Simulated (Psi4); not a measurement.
# C2H3IO (acetyl iodide): HSE06/def2-SVP (core potential)

Aim: the vertical ionisation energy of C2H3IO (acetyl iodide) at HSE06/def2-SVP (core potential), from 2 runs. 

The calculation is run with Psi4 1.11.

4 further runs of the same task are left out: 4 that didn't finish.

**1. The system as given**

The species is C2H3IO (7 atoms), meant as a singlet with charge 0. SMILES: `CC(=O)I`. Geometry: relaxed at PBE0-D4/def2-TZVP.

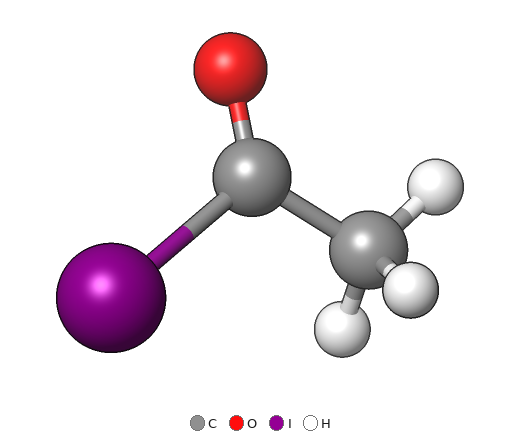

The structure, seen from a chosen angle (carbon grey, oxygen red, iodine purple, hydrogen white).

**2. The energy at HSE06/def2-SVP (core potential)**

Contents of input.json:

```json
{
  "schema_name": "qcschema_input",
  "schema_version": 1,
  "molecule": {
    "schema_name": "qcschema_molecule",
    "schema_version": 2,
    "symbols": ["C", "C", "O", "I", "H", "H", "H"],
    "geometry": [0.52415334, 1.22550629, 0.31424256, -0.05446191, -1.51735559, 0.01889726, 1.0646717, -3.24768332, 0.84703194, -3.45560988, -2.14185338, -2.28503793, 2.21373857, 1.4482861, 1.47256908, 0.79788016, 2.06352424, -1.5497455, -1.09035308, 2.16961346, 1.18204259],
    "molecular_charge": 0,
    "molecular_multiplicity": 1,
    "fix_symmetry": "c1"
  },
  "driver": "energy",
  "model": {
    "method": "hse06",
    "basis": "def2-SVP"
  },
  "keywords": {
    "puream": true,
    "e_convergence": 1e-09,
    "d_convergence": 1e-08,
    "scf_type": "pk",
    "dft_radial_points": 99,
    "dft_spherical_points": 590,
    "scf_properties": ["QUADRUPOLE", "MAYER_INDICES", "MULLIKEN_CHARGES"]
  }
}
```

Command:

```sh
$ psi4 --qcschema input.json -n 1 --memory 2200MB
```

stdout, shortened:

```text
[...]
    !!!  WARNING: ECP capability is in beta. Please check occupations closely.  !!!
[...]
  Running in c1 symmetry.
[...]
  Nuclear repulsion =  172.521789890691878
[...]
  Multiplicity = 1
[...]
  Nalpha       = 24
  Nbeta        = 24
[...]
    Number of basis functions: 83
[...]
   @RKS iter   1:  -450.43699760587526   -2.88913e+00   8.17663e-03 ADIIS/DIIS
[...]
   @RKS iter  15:  -450.68014025787227   -8.59927e-10   1.63636e-09 DIIS
[...]
    Orbital Energies [Eh]
    ---------------------
    Doubly Occupied:
       1A    -19.244226     2A    -10.368824     3A    -10.259770
       4A     -6.879392     5A     -4.895388     6A     -4.883355
       7A     -4.882051     8A     -1.922120     9A     -1.918462
      10A     -1.917417    11A     -1.907001    12A     -1.906972
      13A     -1.110934    14A     -0.791608    15A     -0.699380
      16A     -0.553845    17A     -0.489934    18A     -0.482880
      19A     -0.480994    20A     -0.411777    21A     -0.406890
      22A     -0.281390    23A     -0.264464    24A     -0.257608
[...]
  @RKS Final Energy:  -450.68014025787227
   => Energetics <=
    Nuclear Repulsion Energy =            172.5217898906918776
    One-Electron Energy =               -1068.3636413500541948
    Two-Electron Energy =                 478.2922479167913252
    DFT Exchange-Correlation Energy =     -33.1305367153013393
    Empirical Dispersion Energy =           0.0000000000000000
    VV10 Nonlocal Energy =                  0.0000000000000000
    Total Energy =                       -450.6801402578722673
[...]
 Multipole Moments:
 ------------------------------------------------------------------------------------
     Multipole            Electronic (a.u.)      Nuclear  (a.u.)        Total (a.u.)
 ------------------------------------------------------------------------------------
 L = 1.  Multiply by 2.5417464519 to convert [e a0] to [Debye]
 Dipole X            :        -43.5233974           43.7940680            0.2706707
 Dipole Y            :        -14.1926073           15.2296696            1.0370624
 Dipole Z            :        -29.2507291           29.3973935            0.1466644
 Magnitude           :                                                    1.0817908
 L = 2.  Multiply by 1.3450342976 to convert [e a0^2] to [Debye ang]
 Quadrupole XX       :       -276.8319651          244.5210679          -32.3108973
 Quadrupole XY       :        -59.4432678           62.9242286            3.4809608
[...]
  Mulliken Charges: (a.u.)
   Center  Symbol    Alpha    Beta     Spin     Total
       1     C     3.01103  3.01103  0.00000 -0.02205
       2     C     3.02922  3.02922  0.00000 -0.05843
       3     O     4.05837  4.05837  0.00000 -0.11673
       4     I    12.53488 12.53488  0.00000 -0.06975
       5     H     0.46008  0.46008  0.00000  0.07984
       6     H     0.45316  0.45316  0.00000  0.09367
       7     H     0.45327  0.45327  0.00000  0.09345
   Total alpha = 24.00000, Total beta = 24.00000, Total charge =  0.00000
  Mayer Bond Indices:
[...]
```

The result, in JSON:

```text
{
 "driver": "energy",
 "model": {
  "method": "hse06",
  "basis": "def2-SVP"
 },
 "success": true,
 "return_result": -450.68014025787227,
 "properties": {
  "calcinfo_nbasis": 83,
  "calcinfo_nmo": 83,
  "calcinfo_nalpha": 24,
  "calcinfo_nbeta": 24,
  "calcinfo_natom": 7,
  "nuclear_repulsion_energy": 172.52178989069188,
  "return_energy": -450.68014025787227,
  "scf_one_electron_energy": -1068.3636413500542,
  "scf_two_electron_energy": 478.2922479167913,
  "scf_xc_energy": -33.13053671530134,
  "scf_dipole_moment": [0.27067066149227514, 1.0370623637047398, 0.14666444323894012],
  "scf_total_energy": -450.68014025787227,
  "scf_iterations": 15
 }
}
```

It took 39 s on 1 thread of AMD EPYC 7B13 (Zen 3), shared host; peak memory 1.1 GiB.

**3. The doublet cation: energy and gradient at UHSE06/def2-SVP (core potential)**

Contents of job.inp:

```
memory 2.2 GB

molecule geom {
  1 2
  C
  C 1 r2
  O 2 r3 1 a3
  I 2 r4 3 a4 1 d4
  H 1 r5 2 a5 3 d5
  H 1 r6 5 a6 2 d6
  H 1 r7 5 a7 6 d7

  r2 = 1.491615
  r3 = 1.175238
  a3 = 127.99793
  r4 = 2.198852
  a4 = 120.14057
  d4 = 179.97404
  r5 = 1.09042
  a5 = 109.41561
  d5 = -0.28196
  r6 = 1.091139
  a6 = 110.81634
  d6 = -120.40291
  r7 = 1.091061
  a7 = 110.85243
  d7 = -119.10149
  symmetry c1
}

set globals {
  basis                def2-SVP
  reference            uks
  puream               true
  e_convergence        1e-09
  d_convergence        1e-08
  scf_type             pk
  dft_radial_points    99
  dft_spherical_points 590
  maxiter              100
}

result, w = gradient('hse06', return_wfn=True)
oeprop(w, 'DIPOLE', 'MULLIKEN_CHARGES', 'QUADRUPOLE')
```

Command:

```sh
$ psi4 job.inp job.out -n 1
```

job.out, shortened:

```text
[...]
    !!!  WARNING: ECP capability is in beta. Please check occupations closely.  !!!
[...]
  Running in c1 symmetry.
[...]
  Nuclear repulsion =  172.521798088848584
[...]
  Multiplicity = 2
[...]
  Nalpha       = 24
  Nbeta        = 23
[...]
    Number of basis functions: 83
[...]
   @UKS iter   1:  -450.14880084261927   -2.57237e+00   7.15264e-03 DIIS/ADIIS
[...]
   @UKS iter  25:  -450.31397182099357    1.82808e-10   4.79959e-09 DIIS
[...]
   @S^2 Observed:                7.537860031E-01
[...]
  @UKS Final Energy:  -450.31397182099357
   => Energetics <=
    Nuclear Repulsion Energy =            172.5217980888485840
    One-Electron Energy =               -1056.3010420461469039
    Two-Electron Energy =                 466.3480825389718802
    DFT Exchange-Correlation Energy =     -32.8828104026670687
    Empirical Dispersion Energy =           0.0000000000000000
    VV10 Nonlocal Energy =                  0.0000000000000000
    Total Energy =                       -450.3139718209935722
[...]
  -Total Gradient:
     Atom            X                  Y                   Z
    ------   -----------------  -----------------  -----------------
       1       -0.000043859500    -0.008380484655    -0.008248776907
       2       -0.000001554734     0.072164264769     0.017523674001
       3       -0.000009166263    -0.029533980495     0.001954050629
       4        0.000021366091    -0.033146058734    -0.018122292410
       5       -0.000021595063     0.005679627567    -0.000687134988
       6        0.006035670594    -0.003367031792     0.003774049273
       7       -0.005979567046    -0.003407182790     0.003807714134
[...]
  Mulliken Charges: (a.u.)
   Center  Symbol    Alpha    Beta     Spin     Total
       1     C     3.01168  3.01344 -0.00176 -0.02511
       2     C     3.01681  3.06379 -0.04698 -0.08059
       3     O     4.01656  3.97782  0.03874  0.00562
       4     I    12.66464 11.65259  1.01205  0.68277
       5     H     0.42158  0.42363 -0.00205  0.15479
       6     H     0.43426  0.43425  0.00001  0.13149
       7     H     0.43448  0.43449 -0.00001  0.13103
   Total alpha = 24.00000, Total beta = 23.00000, Total charge =  1.00000
    Psi4 run time: 0:01:33.38
```

Wall time 95 s (1 thread of AMD EPYC 7B13 (Zen 3), shared host); peak memory 1.1 GiB.

**4. Summary of results**

Level: HSE06/def2-SVP (core potential).

| quantity | value |
| --- | --- |
| singlet C2H3IO: total energy | -450.68014 Eh |
| singlet C2H3IO: dipole moment | 2.75 D |
| singlet C2H3IO: HOMO energy | -7.01 eV |
| singlet C2H3IO: LUMO energy | -1.50 eV |
| singlet C2H3IO: HOMO–LUMO gap | 5.51 eV |
| doublet cation: total energy | -450.31397 Eh |
| doublet cation: HOMO energy (highest over α and β) | -13.74 eV |
| doublet cation: LUMO energy (lowest over α and β) | -12.70 eV |
| doublet cation: ⟨S²⟩ | 0.754 |
| doublet cation: largest force on an atom | 3.819 eV/Å |
| vertical ionisation energy (to the doublet cation) | 9.964 eV |

In words: Removing an electron at fixed nuclei costs 9.96 eV (961 kJ/mol). The negative HOMO energy of the first species, 7.01 eV, lies 2.95 eV below that difference.
